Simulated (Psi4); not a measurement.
**Single-point calculation of SiNH4F**

- system: SiNH4F, SMILES N[SiH2]F
- method: PBE0/cc-pVDZ, RKS (Psi4 1.11)

The geometry comes from this level: PBE0-D4/def2-TZVP.

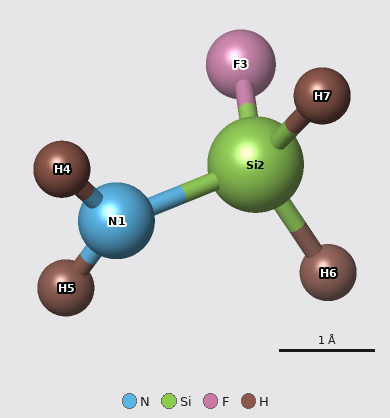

*The structure (ball-and-stick view, seen at a tilt; atoms are numbered from 1 in the order of the input).*

Bond lengths as drawn: F–Si 1.60 Å, H–N 1.01 Å, H–Si 1.48 Å and N–Si 1.70 Å.

The input (job.in):
```
memory 1600 mb

molecule {
  N     -0.761500     0.339000    -0.625200
  Si     0.531100    -0.115700     0.373400
  F      0.515100    -1.653900     0.829800
  H     -0.786600     0.105100    -1.603600
  H     -1.682200     0.513500    -0.258400
  H      0.455900     0.676200     1.620700
  H      1.789400     0.068000    -0.382300
  symmetry c1
}

set {
  basis                   cc-pVDZ
  scf_type                df
  scf_initial_accelerator ediis
}

e, wfn = energy("pbe0", return_wfn=True)
```

Command:
```bash
psi4 job.in job.out -n 1
```

The program's output:
```
Psi4 1.11 release

   => Loading Basis Set <=

    Name: CC-PVDZ
    Role: ORBITAL
    Keyword: BASIS

         ---------------------------------------------------------
                                   SCF
                              RKS Reference
                        1 Threads,   1525 MiB Core
         ---------------------------------------------------------

  ==> Geometry <==

    Molecular point group: c1
    Full point group: C1

    Geometry (in Angstrom), charge = 0, multiplicity = 1:

       Center              X                  Y                   Z               Mass
    ------------   -----------------  -----------------  -----------------  -----------------
         N           -0.973099693461     0.777978824204    -0.884057628372    14.003074004430
         SI           0.319500306539     0.323278824204     0.114542371628    27.976926534650
         F            0.303500306539    -1.214921175796     0.570942371628    18.998403162730
         H           -0.998199693461     0.544078824204    -1.862457628372     1.007825032230
         H           -1.893799693461     0.952478824204    -0.517257628372     1.007825032230
         H            0.244300306539     1.115178824204     1.361842371628     1.007825032230
         H            1.577800306539     0.506978824204    -0.641157628372     1.007825032230

  Running in c1 symmetry.

  Rotational constants: A =      0.79383  B =      0.22768  C =      0.19541 [cm^-1]
  Rotational constants: A =  23798.33053  B =   6825.59954  C =   5858.17167 [MHz]
  Nuclear repulsion =  118.587946664010346

  Charge       = 0
  Multiplicity = 1
  Electrons    = 34
  Nalpha       = 17
  Nbeta        = 17

  ==> Algorithm <==

  SCF Algorithm Type is DF.
  DIIS enabled.
  MOM disabled.
  Fractional occupation disabled.
  Guess Type is SAD.
  Energy threshold   = 1.00e-06
  Density threshold  = 1.00e-06
  Integral threshold = 1.00e-12

  ==> Primary Basis <==

  Basis Set: CC-PVDZ
    Blend: CC-PVDZ
    Number of shells: 32
    Number of basis functions: 66
    Number of Cartesian functions: 69
    Spherical Harmonics?: true
    Max angular momentum: 2

  ==> DFT Potential <==

   => LibXC <=

    Version 7.1.2

   => Composite Functional: PBE0 <=

    PBE0 Hyb-GGA Exchange-Correlation Functional

    Deriv               =              1
    GGA                 =           TRUE
    Meta                =          FALSE

    Exchange Hybrid     =           TRUE
    MP2 Hybrid          =          FALSE

   => Exchange Functionals <=

    0.7500   Perdew, Burke & Ernzerhof

   => Exact (HF) Exchange <=

    0.2500               HF

   => Correlation Functionals <=

    1.0000   Perdew, Burke & Ernzerhof

   => LibXC Density Thresholds  <==

    XC_HYB_GGA_XC_PBEH:  1.00E-15

   => Molecular Quadrature <=

    Radial Scheme          =       TREUTLER
    Pruning Scheme         =           NONE
    Nuclear Scheme         =       TREUTLER

    Blocking Scheme        =         OCTREE
    BS radius alpha        =              1
    Pruning alpha          =              1
    Radial Points          =             75
    Spherical Points       =            302
    Total Points           =         152059
    Total Blocks           =           1198
    Max Points             =            256
    Max Functions          =             66
    Weights Tolerance      =       1.00E-15

   => Loading Basis Set <=

    Name: (CC-PVDZ AUX)
    Role: JKFIT
    Keyword: DF_BASIS_SCF

  ==> Integral Setup <==

  DFHelper Memory: AOs need 0.013 GiB; user supplied 0.864 GiB.
  SCF_SUBTYPE=INCORE selected. In-core MEM_DF algorithm will be used.
  Using in-core AOs.

  ==> MemDFJK: Density-Fitted J/K Matrices <==

    J tasked:                   Yes
    K tasked:                   Yes
    wK tasked:                   No
    Memory [MiB]:               884
    Algorithm:                 Core
    Schwarz Cutoff:           1E-12
    Mask sparsity (%):       0.0000
    Fitting Condition:        1E-10

   => Auxiliary Basis Set <=

  Basis Set: (CC-PVDZ AUX)
    Blend: CC-PVDZ-JKFIT
    Number of shells: 120
    Number of basis functions: 344
    Number of Cartesian functions: 392
    Spherical Harmonics?: true
    Max angular momentum: 3

  Cached 100.0% of DFT collocation blocks in 0.254 [GiB].

  Minimum eigenvalue in the overlap matrix is 1.5545650733E-02.
  Reciprocal condition number of the overlap matrix is 3.4749263917E-03.
    Using symmetric orthogonalization.

  ==> Pre-Iterations <==

  SCF Guess: Superposition of Atomic Densities via on-the-fly atomic UHF (no occupation information).

   -------------------------
    Irrep   Nso     Nmo
   -------------------------
     A         66      66
   -------------------------
    Total      66      66
   -------------------------

  ==> Iterations <==

                           Total Energy        Delta E     RMS |[F,P]|

   @DF-RKS iter SAD:  -445.79638799453647   -4.45796e+02   0.00000e+00
   @DF-RKS iter   1:  -446.07158612225408   -2.75198e-01   1.09440e-02 EDIIS/DIIS
   @DF-RKS iter   2:  -445.88329137217920    1.88295e-01   1.42461e-02 EDIIS/DIIS
   @DF-RKS iter   3:  -446.28236491419443   -3.99074e-01   8.30214e-04 EDIIS/DIIS
   @DF-RKS iter   4:  -446.28378153197980   -1.41662e-03   4.64034e-04 EDIIS/DIIS
   @DF-RKS iter   5:  -446.28408615664443   -3.04625e-04   1.47768e-04 EDIIS/DIIS
   @DF-RKS iter   6:  -446.28412129349783   -3.51369e-05   1.85688e-05 DIIS
   @DF-RKS iter   7:  -446.28412203227890   -7.38781e-07   1.69692e-06 DIIS
   @DF-RKS iter   8:  -446.28412204146531   -9.18641e-09   2.98191e-07 DIIS
  Energy and wave function converged.

  ==> Post-Iterations <==

   Electrons on quadrature grid:
      Ntotal   =   34.0000134043 ; deviation = 1.340e-05

    Orbital Energies [Eh]
    ---------------------

    Doubly Occupied:

       1A    -66.304082     2A    -24.750532     3A    -14.382452
       4A     -5.369913     5A     -3.705948     6A     -3.703421
       7A     -3.702363     8A     -1.197771     9A     -0.882714
      10A     -0.569618    11A     -0.517197    12A     -0.469677
      13A     -0.444036    14A     -0.438976    15A     -0.379562
      16A     -0.338027    17A     -0.288938

    Virtual:

      18A      0.049648    19A      0.069926    20A      0.105536
      21A      0.110785    22A      0.137357    23A      0.147100
      24A      0.288931    25A      0.302738    26A      0.360356
      27A      0.368899    28A      0.376695    29A      0.449544
      30A      0.462986    31A      0.519263    32A      0.584983
      33A      0.695476    34A      0.740859    35A      0.777661
      36A      0.827347    37A      0.851818    38A      0.966485
      39A      0.975738    40A      1.156250    41A      1.226486
      42A      1.259599    43A      1.277989    44A      1.307256
      45A      1.441702    46A      1.499895    47A      1.533735
      48A      1.537600    49A      1.610703    50A      1.682831
      51A      1.777505    52A      1.897198    53A      1.990723
      54A      2.032352    55A      2.066483    56A      2.252366
      57A      2.284893    58A      2.294739    59A      2.465146
      60A      2.793637    61A      2.923723    62A      3.609054
      63A      3.610587    64A      3.676711    65A      3.679400
      66A      3.885965

    Final Occupation by Irrep:
              A
    DOCC [    17 ]
    NA   [    17 ]
    NB   [    17 ]

  @DF-RKS Final Energy:  -446.28412204146531

   => Energetics <=

    Nuclear Repulsion Energy =            118.5879466640103459
    One-Electron Energy =                -853.5570880249808852
    Two-Electron Energy =                 318.6684801270876051
    DFT Exchange-Correlation Energy =     -29.9834608075823894
    Empirical Dispersion Energy =           0.0000000000000000
    VV10 Nonlocal Energy =                  0.0000000000000000
    Total Energy =                       -446.2841220414653094

Computation Completed

Properties will be evaluated at   0.000000,   0.000000,   0.000000 [a0]

Properties computed using the SCF density matrix

 Multipole Moments:

 ------------------------------------------------------------------------------------
     Multipole            Electronic (a.u.)      Nuclear  (a.u.)        Total (a.u.)
 ------------------------------------------------------------------------------------

 L = 1.  Multiply by 2.5417464519 to convert [e a0] to [Debye]
 Dipole X            :          0.7631028           -1.2795139           -0.5164111
 Dipole Y            :         -3.6272507            4.0745897            0.4473390
 Dipole Z            :          1.6090919           -2.0888265           -0.4797345
 Magnitude           :                                                    0.8348280

 ------------------------------------------------------------------------------------

	total time  =          4 seconds =       0.07 minutes

    Psi4 run time: 0:00:03.39
```

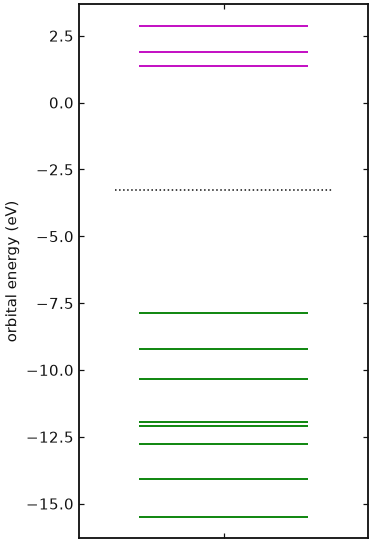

*Orbital energies near the frontier; the dotted line parts filled from empty levels, and levels within 0.02 eV of each other stand side by side.*

Highest filled −7.86 eV, lowest empty 1.35 eV, 9.21 eV apart.

Key numbers:

```csv
quantity,value
outcome,converged
total energy,−446.284122 hartree
basis functions,66
HOMO,−7.86 eV
LUMO,1.35 eV
dipole moment,2.12 D
hardware,"1 thread of Intel Xeon (Sapphire Rapids), 16 GiB of memory available, shared host"
wall time,4.5 s
peak memory,0.52 GiB
```
